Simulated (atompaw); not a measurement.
# Run report: Gd, pseudopotential generation

Gadolinium (Gd, Z = 64), core [Kr] 4d10, reference valence 4f7 5s2 5p6 5d1 6s2 6p0, valence charge 18. Computed at this level: PAW (atompaw) potential, PBE, scalar-relativistic, made with atompaw 4.2.0.5.

**Input file**
```
Gd 64
GGA-PBE scalarrelativistic loggrid 2001 logderivrange -6 5 276
6 6 5 4 0 0
6 1 0
5 2 1
4 3 7
0 0 0
c
c
c
c
v
v
c
c
c
v
v
c
c
v
v
3
3.00 2.35 2.95 2.75
n
n
y
0.2
n
y
0.25
n
custom polynom2 7 10 vanderbiltortho besselshape
4 1 troulliermartins
1.80
3.00
1.95
3.00
3.00
3.00
1.10
1.10
```

The lines that ask for output files, and the closing END, are left off the end of the input.

Run as:
```bash
atompaw < Gd.input > Gd.log
```

**Output**
```
 Completed calculations for Gd (AE)

 Exchange-correlation type: GGA, Perdew-Burke-Ernzerhof

 Radial integration grid is logarithmic
 r0 =   1.0575335E-04 h =   6.7682145E-03   n =      2001 rmax =   8.0000000E+01

 Scalar relativistic calculation

 AEatom converged in  39 iterations
   nz     =  64.00
   delta  =       3.919645414717E-17

 All Electron Orbital energies:
  n  l      occupancy      energy
  1  0      2.0000000E+00 -3.6826467E+03
  2  0      2.0000000E+00 -6.0805217E+02
  3  0      2.0000000E+00 -1.3480097E+02
  4  0      2.0000000E+00 -2.7153185E+01
  5  0      2.0000000E+00 -3.6558803E+00
  6  0      2.0000000E+00 -3.0325986E-01
  2  1      6.0000000E+00 -5.4106294E+02
  3  1      6.0000000E+00 -1.1405194E+02
  4  1      6.0000000E+00 -2.0314484E+01
  5  1      6.0000000E+00 -2.0039072E+00
  6  1      0.0000000E+00 -9.7960893E-02
  3  2      1.0000000E+01 -8.6676968E+01
  4  2      1.0000000E+01 -1.0857058E+01
  5  2      1.0000000E+00 -1.8617180E-01
  4  3      7.0000000E+00 -6.3920448E-01

 Total energy
   Total                    :   -22542.23965848426815

 ---
 Completed calculations for Gd (SC)

 Exchange-correlation type: GGA, Perdew-Burke-Ernzerhof

 Radial integration grid is logarithmic
 r0 =   1.0575335E-04 h =   6.7682145E-03   n =      2001 rmax =   8.0000000E+01

 Scalar relativistic calculation

 SCatom converged in   4 iterations
   nz     =  64.00
   delta  =       5.314361410172E-15

 Valence Electron Orbital energies:
  n  l      occupancy      energy
   5  0      2.0000000E+00 -3.6558803E+00
   6  0      2.0000000E+00 -3.0325986E-01
   5  1      6.0000000E+00 -2.0039072E+00
   6  1      0.0000000E+00 -9.7960895E-02
   5  2      1.0000000E+00 -1.8617180E-01
   4  3      7.0000000E+00 -6.3920448E-01

 Total energy
   Total                    :   -22542.23965848020453
   Valence                  :     -682.95509505332780

 PAW parameters:
       lmax =            3
         rc =    3.0023901880053487
        irc =         1516
   rc_shape =    2.3531227138187689
    rc_vloc =    2.9620209588826687
    rc_core =    2.7681719226397465
   Vloc: Norm-conserving Troullier-Martins with l= 4;e=   1.0000E+00
   Projector type: improved polynomial pseudization + Vanderbilt ortho.
   Bessel compensation charge shape zeroed at   2.3531E+00

 Number of basis functions     8
 No.   n  nodes  l      Energy         Cp coeff         Occ
  1    5    4    0   -0.3655880E+01  0.6703593E+01  0.2000000E+01
  2    6    5    0   -0.3032599E+00  0.6486794E+01  0.2000000E+01
  3    5    3    1   -0.2003907E+01 -0.6756599E+01  0.6000000E+01
  4    6    4    1   -0.9796090E-01  0.1591252E+02  0.0000000E+00
  5    5    2    2   -0.1861718E+00 -0.5920658E+02  0.1000000E+01
  6  999    3    2    0.2000000E+00 -0.2503363E+01  0.0000000E+00
  7    4    0    3   -0.6392045E+00 -0.2301200E+03  0.7000000E+01
  8  999    1    3    0.2500000E+00 -0.1911290E+04  0.0000000E+00

 Eigenvalues of overlap operator (in the basis of projectors):
    1        2.29470889E-01
    2        2.45807451E-01
    3        4.46654893E-01
    4        4.82601812E+00
    5        1.82567639E+02
    6        3.17414728E+03
    7        6.01578211E+03
    8        2.09215041E+09

 Orbital leakage outside PAW augmentation regions
   orb  is_core?  %out_of_sphere
   1 0    T           0.00
   2 0    T           0.00
   3 0    T           0.00
   4 0    T           0.00
   5 0    F           0.28
   6 0    F          75.42
   2 1    T           0.00
   3 1    T           0.00
   4 1    T           0.00
   5 1    F           1.77
   6 1    F          93.22
   3 2    T           0.00
   4 2    T           0.00
   5 2    F          36.72
   4 3    F           0.43

 Summary of PAW energies
   Total valence energy     :   -682.95509606906035
   Smooth energy            :     78.81497167600136
   One center               :   -761.77006774506174
   Smooth kinetic           :     69.71587031688114
   Vloc energy              :     10.19969594755927
   Smooth exch-corr         :    -15.50445854870038
   One-center xc            :   -481.51749069067802
```

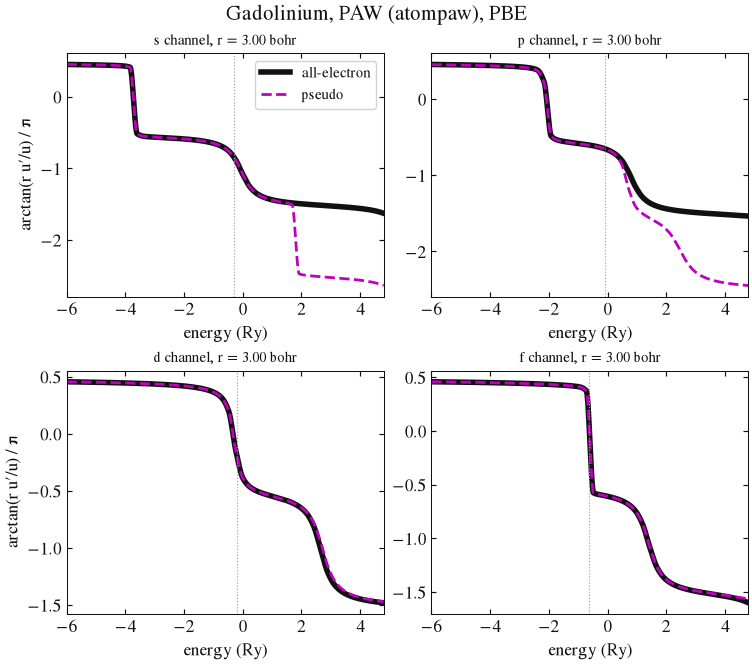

Figure 1. Unwrapped phase arctan(r u′/u) in units of π against energy, all-electron (solid) and pseudo (dashed); the pseudo phase is matched to the all-electron one at the reference energy. Here u = r R(r). A near-vertical step is a level narrower than the spacing of the points behind the curves. The dotted line marks the reference energy of the channel.

- First channel to depart above its reference energy: the p channel: its phase error passes 0.05 rad 0.4 Ry above its reference energy, against 1.9 Ry for s.
- Range over which the phases agree within 0.05 rad: s: up to about 1.6 Ry; p: up to about 0.3 Ry; d: up to about 2.2 Ry; f: up to about 4.4 Ry. In the spherical-Bessel test 4f stands at 0.095 Ry at the top cutoff of 400 Ry against −0.639 Ry all-electron. The 4f pseudo-wave changes sign at least 2 times inside its radius, so the potential is too hard for plane waves up to 400 Ry. No cutoff can be given, and the search for ghost states has no verdict.

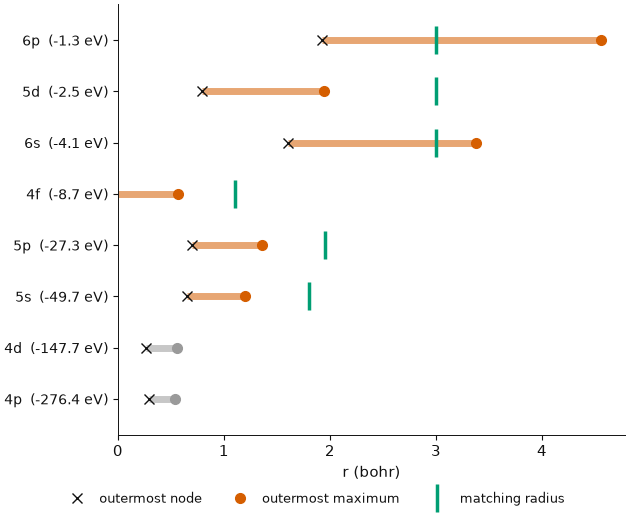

Figure 2. Outer shells of the all-electron reference atom: each bar runs from the outermost node (or the nucleus) to the outermost maximum of u(r); the tick is the radius chosen for the pseudo-wave. Shells without a tick have no pseudo-wave of their own. Levels, nodes and maxima are from ld1.x, scalar-relativistic.

- Radii against the shells: 5s: 1.80 bohr, outside the maximum; 5p: 1.95 bohr, outside the maximum; 4f: 1.10 bohr, outside the maximum; 6s: 3.00 bohr, between node and maximum; 5d: 3.00 bohr, outside the maximum; 6p: 3.00 bohr, between node and maximum.

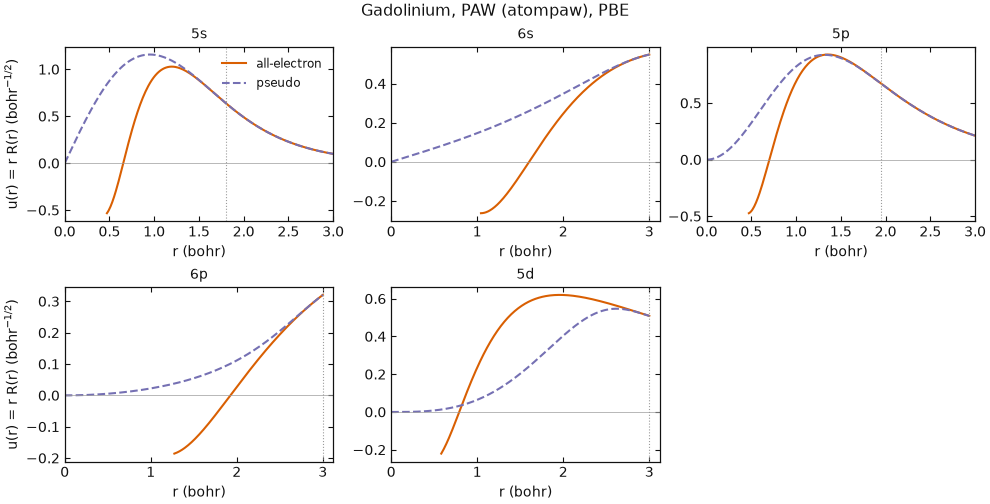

Figure 3. Partial waves u(r) = r R(r), all-electron (solid) and pseudo (dashed). Dotted lines mark the matching radii. The innermost oscillations of some all-electron curves aren't drawn. Not drawn: 4f (its pseudo-wave changes sign at least 2 times, faster than the stored points follow). Pseudo-waves: 5s has no node; 6s has no node; 5p has no node; 6p has no node; 5d has no node. 6s and 6p have no node although a lower shell of the same l is in the valence; a PAW or ultrasoft set allows that, since orthogonality runs through the overlap operator.

**Results in brief**

- outcome: generated, with a spurious state above the valence levels; the Bessel test doesn't meet the 4f level
- lowest eigenvalue of the overlap operator S in a Bessel basis (separate test): 0.34 (s channel)
- overlap eigenvalues printed by atompaw (projector basis): 0.229, 0.246, 0.447, 4.83, 183, 3.17e+03, 6.02e+03, 2.09e+09
- share of each valence orbital outside the PAW sphere: 5s 0 %, 6s 75 %, 5p 2 %, 6p 93 %, 5d 37 %, 4f 0 %
- clearest signs, in the scattering phases, of states that the all-electron atom lacks: s near 1.6 Ry
- range over which the phases arctan(r u′/u) at the test radius agree within 0.05 rad (a looser test near the poles than one of phase shifts): s: up to about 1.6 Ry; p: up to about 0.3 Ry; d: up to about 2.2 Ry; f: up to about 4.4 Ry
- valence energy, all-electron and PAW: −682.9551 and −682.9551 Ry
- hardware: 1 CPU thread, shared host
- wall time: 15 s

**Remarks**

The Bessel test looks below the valence levels only. The scattering phases show an s state near 1.6 Ry, 2.0 Ry above the channel's reference energy, that the all-electron atom lacks, which is too close to the valence region for the potential to be used. The largest overlap eigenvalue is huge, which shows projectors of very large norm; these can arise where the partial waves of a channel are much alike inside the sphere. The scattering phases part by more than π/2 and stay apart in p from about 2.5 Ry: a level there is either far displaced or one that only the pseudo-atom has. In the spherical-Bessel test 4f stands at 0.095 Ry at the top cutoff of 400 Ry against −0.639 Ry all-electron. The 4f pseudo-wave changes sign at least 2 times inside its radius, so the potential is too hard for plane waves up to 400 Ry. No cutoff can be given, and the search for ghost states has no verdict.
